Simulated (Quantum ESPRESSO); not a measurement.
# The band structure of 1T-PdTe₂, 1 layer

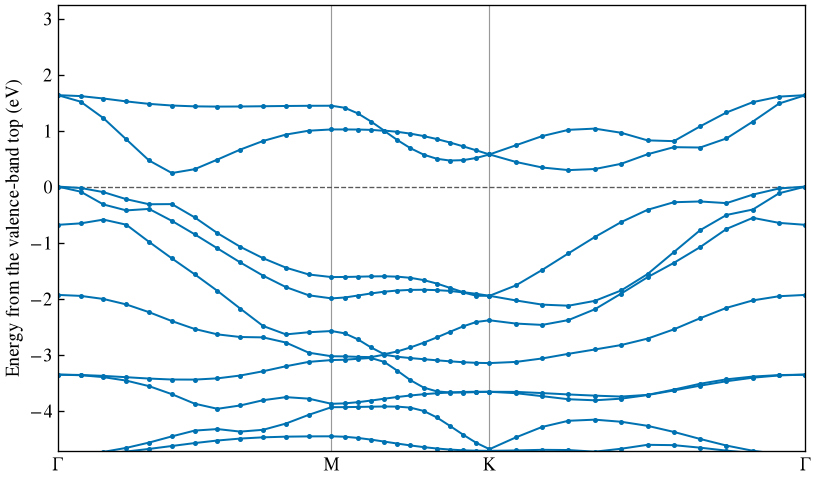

1T-PdTe₂, 1 layer, with a = 4.038 Å in the plane. The plot shows bands computed with PBE in Quantum ESPRESSO. Dots are the computed points. Zero is the top of the valence band.

Along this path the valence-band top lies at Γ and the conduction-band bottom between Γ and M (about 42 % of the way from Γ). The gap between them is 0.24 eV and indirect; the smallest vertical gap is 0.55 eV, between Γ and M (about 42 % of the way from Γ). Spin–orbit coupling is left out.

| point | highest filled (eV) | lowest empty (eV) | difference (eV) |
| --- | --- | --- | --- |
| Γ | 0.00 | 1.63 | 1.63 |
| M | −1.62 | 1.02 | 2.64 |
| K | −1.95 | 0.57 | 2.52 |

Measured cost of this study's runs, whether or not they are used above (Quantum ESPRESSO's pw.x, PBE, Te2Pd, 3 atoms, cutoff 40 Ry), all on 4 MPI ranks of Arm Neoverse V1, shared host:

| run | k-mesh | wall time |
| --- | --- | --- |
| SCF | 12×12×1 | 15 s |
| bands at fixed density | – | 19 s |

Each time is that of one step. Some steps read the files of earlier runs, which need not all be listed here.

[This study's Quantum ESPRESSO runs used version 7.5.]
